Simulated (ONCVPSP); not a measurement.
**An ONCV potential for copper, from input to tests**

Aim: build the potential from the settings below, then test how well it stands in for the atom: other configurations, scattering, ghost states and the plane-wave cutoff that it needs.

Method: ONCVPSP 4.0.1, PBE, scalar-relativistic.

### Step 1. The design

The settings as typed:

```json
{"element": "copper (Cu, Z = 29)", "type": "optimised norm-conserving Vanderbilt (ONCV)", "frozen core": "[Ar]", "valence charge": "11", "reference configuration": "3d10 4s1", "partial waves": "4s: rc 2.50 bohr, ncon 5, nbas 8, qcut 3.2 1/bohr, 2 projectors, debl 0.7 Ha; p scattering state at 0.08 Ha: rc 2.35 bohr, ncon 4, nbas 7, qcut 3.3 1/bohr, 2 projectors, debl 0.9 Ha; 3d: rc 1.10 bohr, ncon 4, nbas 8, qcut 12.5 1/bohr, 2 projectors, debl 0.4 Ha", "local potential": "polynomial inside 0.80 bohr (lpopt 5, dvloc0 4 Ha)", "core correction": "Teter function, fcfact 2.75, rcfact 1.15"}
```

An earlier all-electron run gives the scale for the radii.

All-electron outer shells of the reference configuration (PBE, scalar-relativistic, ld1.x):

```
shell  level (eV)  outermost node (bohr)  outermost maximum (bohr)
   3p      -72.14                   0.26                      0.62
   3d       -5.04                      –                      0.60
   4s       -4.61                   0.89                      2.27
   4p       -0.70                   0.97                      3.65
```

### Step 2. Generating the potential

Cu.dat

```
# ATOM AND REFERENCE CONFIGURATION
# atsym  z   nc   nv     iexc    psfile
  Cu 29.00    5    2        4      upf
#
#   n    l    f
    1    0    2.00
    2    0    2.00
    2    1    6.00
    3    0    2.00
    3    1    6.00
    3    2   10.00
    4    0    1.00
#
# PSEUDOPOTENTIAL AND OPTIMIZATION
# lmax
    2
#
#   l,   rc,      ep,       ncon, nbas, qcut
    0    2.50    0.00    5    8    3.20
    1    2.35    0.08    4    7    3.30
    2    1.10    0.00    4    8   12.50
#
# LOCAL POTENTIAL
# lloc, lpopt,  rc(5),   dvloc0
    4    5    0.80    4.00
#
# VANDERBILT-KLEINMAN-BYLANDER PROJECTORs
# l, nproj, debl
    0    2    0.70
    1    2    0.90
    2    2    0.40
#
# MODEL CORE CHARGE
# icmod, fcfact, rcfact
    3    2.75    1.15
#
# LOG DERIVATIVE ANALYSIS
# epsh1, epsh2, depsh
   -2.00    5.00    0.02
#
# OUTPUT GRID
# rlmax, drl
    6.00    0.01
#
# TEST CONFIGURATIONS
# ncnf
    4
# nvcnf
#   n    l    f
    2
    3    2   10.00
    4    0    0.00
#
    2
    3    2    9.00
    4    0    0.00
#
    2
    3    2    8.00
    4    0    0.00
#
    2
    3    2    9.00
    4    0    2.00
#
```

Launch:

```console
$ oncvpsp.x < Cu.dat > Cu.out
```

The output, Cu.out (without the consistency checks and plot data):

```text
ONCVPSP  (Optimized Norm-Conservinng Vanderbilt PSeudopotential)
scalar-relativistic version 4.0.1

#   n    l    f        energy (Ha)
    1    0    2.00    -3.2527452E+02
    2    0    2.00    -3.9045224E+01
    2    1    6.00    -3.3698282E+01
    3    0    2.00    -4.2152924E+00
    3    1    6.00    -2.6512387E+00
    3    2   10.00    -1.8516466E-01
    4    0    1.00    -1.6941097E-01

Reference configufation results
  iterations    31
  all-electron total energy (Ha)   -1.65484922D+03

Begin loop to  construct optimized pseudo wave functions
and semi-local pseudopoentials for all angular momenta

   Wellstate for l =  0  n =  5
     eigenvalue =   0.5306
     asymptotic potential =   1.0306
     half-point radius =  4.8171

Calculating optimized projector #   1

 for l=   0

    Fraction of norm inside rc  0.421803
    Optimizing pswf for qcut=   3.19 a_B^-1,  ecut=   5.10 Ha
    Residual kinetic energy error=  7.13D-04 Ha

    Energy error per electron        Cutoff
         Ha          eV             Ha
         0.01000     0.27211        2.74
         0.00100     0.02721        4.92
         0.00010     0.00272       18.75
         0.00001     0.00027       24.99

Calculating optimized projector #   2

 for l=   0

    Fraction of norm inside rc  0.245988
    Optimizing pswf for qcut=   3.19 a_B^-1,  ecut=   5.10 Ha
    Residual kinetic energy error=  1.70D-03 Ha

    Energy error per electron        Cutoff
         Ha          eV             Ha
         0.01000     0.27211        3.62
         0.00100     0.02721        5.65
         0.00010     0.00272       12.50
         0.00001     0.00027       23.14

   Wellstate for l =  1  n =  4
     eigenvalue =   0.0800
     asymptotic potential =   0.5800
     half-point radius =  4.7287

   Wellstate for l =  1  n =  5
     eigenvalue =   0.9800
     asymptotic potential =   1.4800
     half-point radius =  4.2455

Calculating optimized projector #   1

 for l=   1

    Fraction of norm inside rc  0.283132
    Optimizing pswf for qcut=   3.30 a_B^-1,  ecut=   5.45 Ha
    Residual kinetic energy error=  2.39D-04 Ha

    Energy error per electron        Cutoff
         Ha          eV             Ha
         0.01000     0.27211        1.06
         0.00100     0.02721        3.46
         0.00010     0.00272        8.44
         0.00001     0.00027       22.70

Calculating optimized projector #   2

 for l=   1

    Fraction of norm inside rc  0.290941
    Optimizing pswf for qcut=   3.30 a_B^-1,  ecut=   5.45 Ha
    Residual kinetic energy error=  8.89D-04 Ha

    Energy error per electron        Cutoff
         Ha          eV             Ha
         0.01000     0.27211        3.34
         0.00100     0.02721        5.44
         0.00010     0.00272       20.99
         0.00001     0.00027       36.28

   Wellstate for l =  2  n =  4
     eigenvalue =   0.2148
     asymptotic potential =   0.7148
     half-point radius =  8.9914

Calculating optimized projector #   1

 for l=   2

    Fraction of norm inside rc  0.656425
    Optimizing pswf for qcut=  12.49 a_B^-1,  ecut=  77.96 Ha
    Residual kinetic energy error=  1.52D-04 Ha

    Energy error per electron        Cutoff
         Ha          eV             Ha
         0.01000     0.27211       59.83
         0.00100     0.02721       69.69
         0.00010     0.00272       93.32
         0.00001     0.00027      267.68

Calculating optimized projector #   2

 for l=   2

    Fraction of norm inside rc  0.028009
    Optimizing pswf for qcut=  12.49 a_B^-1,  ecut=  77.96 Ha
    Residual kinetic energy error=  7.62D-06 Ha

    Energy error per electron        Cutoff
         Ha          eV             Ha
         0.01000     0.27211       42.47
         0.00100     0.02721       57.32
         0.00010     0.00272       68.17
         0.00001     0.00027       76.93

Construct Vanderbilt / Kleinmman-Bylander projectors

B matrix Hermiticity error, ll=   0
   1   2    2.5996E-05

  Orthonormal projector coefficients  8.0274E+00  5.9418E-01

B matrix Hermiticity error, ll=   1
   1   2    3.5460E-05

  Orthonormal projector coefficients  4.6688E+00  3.2847E-01

B matrix Hermiticity error, ll=   2
   1   2    2.4634E-05

  Orthonormal projector coefficients -1.2841E+01 -4.4932E+00

Model core correction analysis
  based on d2Exc/dn_idn_j

d2excae - all-electron derivatives

   -2.460790D-02   -7.274296D-03
   -7.272240D-03   -3.482237D-02

d2excps - pseudofunction derivatives with no core correction

   -3.957892D-02   -7.814634D-03
   -7.812023D-03   -3.578686D-02

rms 2nd derivative error    7.510739E-03

rmatch, rhocmatch    0.8845   10.1487

Teter function model core charge with specified parameters

d2excps - pseudofunction derivatives with core correction

   -3.462938D-02   -7.751869D-03
   -7.749254D-03   -3.576252D-02

rms 2nd derivative error    5.044044E-03

Pseudoatom total energy  -49.212742

Diagnostic tests using Vanderbilt-Kleinman-Bylander pseudopotentials
  1 or more projectors used as specified by nproj input data

   l    rcore       rmatch      e in        delta e   norm test  slope test

   0   2.5047230   2.5807718  -0.1694110  -0.0000004   1.0000169   1.0000241
   0   2.5047230   2.5807718   0.5305890   0.0000002   1.0000817   1.0000817

   1   2.3592822   2.4309151   0.0800000   0.0000009   1.0000389   1.0000389
   1   2.3592822   2.4309151   0.9800000   0.0000014   1.0001203   1.0001203

   2   1.1036626   1.1371722  -0.1851647  -0.0000052   1.0001397   1.0001431
   2   1.1036626   1.1371722   0.2148353  -0.0000041   1.0002403   1.0002403

 Testing for bound ghosts
   n   l    E NL Schr. Eq   E Basis Diag.   E Cutoff

       0                       -3.971046     41.60  WARNING - GHOST(-)
   1   0       -0.169411       -0.166468     41.60

   2   1       -0.025606        0.008955     39.57

   3   2       -0.185170       -0.169752    282.67

 Testing for highly-localized positive-energy ghosts
       l    <radius>/rc     E Basis Diag.   E Cutoff

       1        0.910994        1.796910     39.57  WARNING - GHOST(+)

Test configuration 0

   n   l     f        eae           eps        diff
   1   0  2.0000 -325.27451999
   2   0  2.0000  -39.04522397
   2   1  6.0000  -33.69828223
   3   0  2.0000   -4.21529237
   3   1  6.0000   -2.65123870
   3   2 10.0000   -0.18516466   -0.18516986   -5.19D-06
   4   0  1.0000   -0.16941097   -0.16941140   -4.34D-07

    Total energies and differences
      AE_ref= -1.65484922D+03  AE_tst= -1.65484922D+03  dif=  0.00D+00
      PS_ref= -4.92127416D+01  PS_tst= -4.92127416D+01  dif= -1.99D-13
      PSP excitation error=  1.99D-13

Test configuration 1

   n   l     f        eae           eps        diff
   1   0  2.0000 -325.59186900
   2   0  2.0000  -39.35290449
   2   1  6.0000  -34.00678728
   3   0  2.0000   -4.53200588
   3   1  6.0000   -2.96913099
   3   2 10.0000   -0.50194273   -0.49989929    2.04D-03

    Total energies and differences
      AE_ref= -1.65484922D+03  AE_tst= -1.65454971D+03  dif=  3.00D-01
      PS_ref= -4.92127416D+01  PS_tst= -4.89133573D+01  dif=  2.99D-01
      PSP excitation error=  1.29D-04

Test configuration 2

   n   l     f        eae           eps        diff
   1   0  2.0000 -326.21755518
   2   0  2.0000  -39.99094519
   2   1  6.0000  -34.64342349
   3   0  2.0000   -5.15541721
   3   1  6.0000   -3.58743895
   3   2  9.0000   -1.08881248   -1.08862263    1.90D-04

    Total energies and differences
      AE_ref= -1.65484922D+03  AE_tst= -1.65376575D+03  dif=  1.08D+00
      PS_ref= -4.92127416D+01  PS_tst= -4.81310906D+01  dif=  1.08D+00
      PSP excitation error=  1.82D-03

Test configuration 3

psatom: WARNING lschvkbb convergence error n,l,iter=   3   2   3
ea(ii),et,emin,emax -1.851699E-01 -2.036868E-01 -2.036868E-01 -2.036868E-01
run_config: WARNING for fully non-local PS atom, stg. 1
 WARNING no output for configuration 4

Test configuration 4

   n   l     f        eae           eps        diff
   1   0  2.0000 -325.46576020
   2   0  2.0000  -39.25781283
   2   1  6.0000  -33.90875409
   3   0  2.0000   -4.40982368
   3   1  6.0000   -2.84098750
   3   2  9.0000   -0.34980146   -0.35528656   -5.49D-03
   4   0  2.0000   -0.21359831   -0.21260899    9.89D-04

    Total energies and differences
      AE_ref= -1.65484922D+03  AE_tst= -1.65477676D+03  dif=  7.25D-02
      PS_ref= -4.92127416D+01  PS_tst= -4.91377125D+01  dif=  7.50D-02
      PSP excitation error= -2.56D-03
```

It took 3.3 s on 1 thread of Intel Xeon Platinum 8488C, shared host.

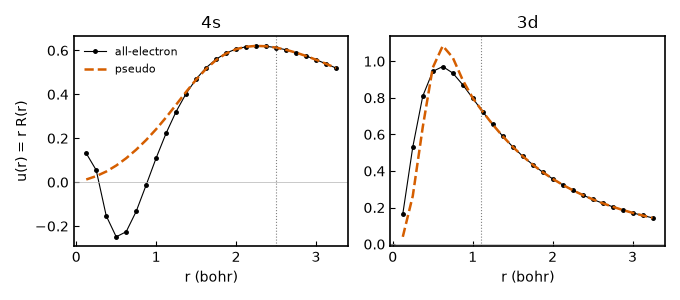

All-electron and pseudo partial waves (4s, 3d), with the matching radii dotted. The curves join 26 sampled radii, too few to resolve the innermost nodes.

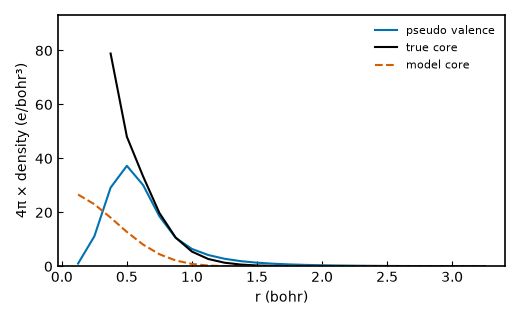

Valence density, true core and model core. The true core is left out near the nucleus, where the program caps it.

### Step 3. Transferability, from the output's test configurations

1 test gave no usable energy difference (3d8 4s0).

Excitation and ionisation energies from 3d10 4s1, with the error of the potential.

| valence configuration | charge | ΔE all-electron (eV) | error AE − PS (meV) |
| --- | --- | --- | --- |
| 3d10 4s0 | +1 | 8.150 | +3.5 |
| 3d9 4s0 | +2 | 29.483 | +50 |
| 3d9 4s2 | 0 | 1.972 | -70 |

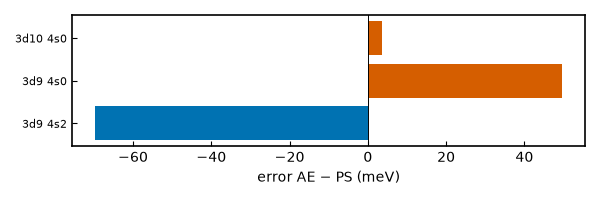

Error of the potential in each test configuration.

### Step 4. Does it scatter like the atom?

Taken from the files of the generation run. The phase is arctan(r·R′/R) of the radial function R, unwrapped, with energies in Ha. A pole is an energy at which the radial function vanishes at the test radius. The pseudo phase is shifted by a multiple of π to meet the all-electron one at the reference energy. Levels narrower than the energy grid can be missing from the poles. The last column is the largest difference on the grid between −0.5 and +0.5 Ha.

| channel | radius (bohr) | reference (Ha) | poles AE | poles PS | window around the reference with phases within 0.05 rad (Ha) | largest difference near zero (rad) |
| --- | --- | --- | --- | --- | --- | --- |
| s | 2.53 | -0.17 | 0.69, 4.81 | 0.69, 4.51 | below 2.2 | 0.000 |
| p | 2.39 | 0.08 | 1.50 | 1.49, 1.89 | below 1.8 | 0.001 |
| d | 1.12 | -0.19 | 1.31 | 1.31 | the whole range | 0.000 |

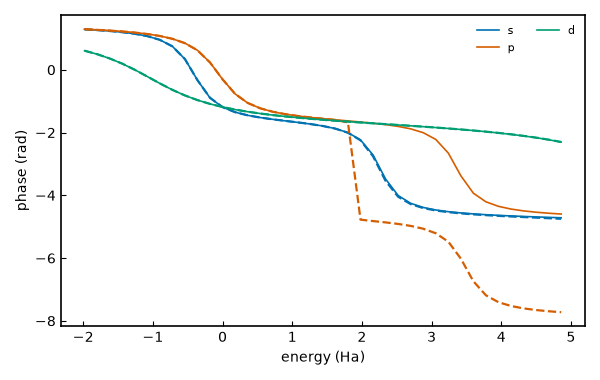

All-electron (solid) and pseudo (dashed) phases against energy.

### Step 5. Plane-wave cutoff and ghosts

From the same output: the cutoffs (Ha) at which the residual kinetic energy of the hardest occupied pseudo-wave falls to 1 and 0.1 mHa per electron are 70 Ha and 93 Ha.

The program's own ghost test: GHOST(-) flagged for s at -108.1 eV; GHOST(+) flagged for p at 48.9 eV.

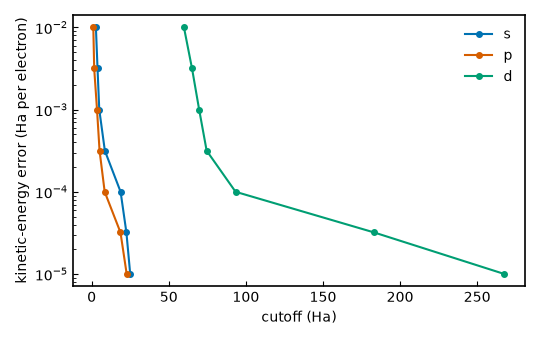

Convergence profile of the first projector's wave in each channel.

### Step 6. Results

| quantity | value |
| --- | --- |
| cutoffs for 1 and 0.1 mHa per electron, occupied waves | 70 Ha and 93 Ha |
| bound ghosts | s at -108.06 eV |
| GHOST(+) flags | p at 49 eV |
| largest test error (AE − PS) | -70 meV, for 3d9 4s2 (1 test unsolved) |
| largest phase difference near zero energy, channels read | 0.001 rad |
| rms error of d²Exc/dn², without and with the model core | 7.51 and 5.04 mHa |

What this shows: It has a bound ghost (s), a state that the atom doesn't have, and that rules the file out. Close by lies the frozen 3s level (-114.7 eV). The worst unpolarised test, 3d9 4s2, is off by 70 meV on 2.0 eV; by total energies transferability rates as fair where solved. Of the tests 1 gave no usable energy difference, which is a warning in itself. The potential is very hard: the looser tolerance needs 70 Ha. At the looser tolerance the 3d wave is the slowest; 4s needs 5 Ha. Near zero energy the phases of the channels with partial waves agree within 0.001 rad. The program also flags highly localised states, GHOST(+) (p).
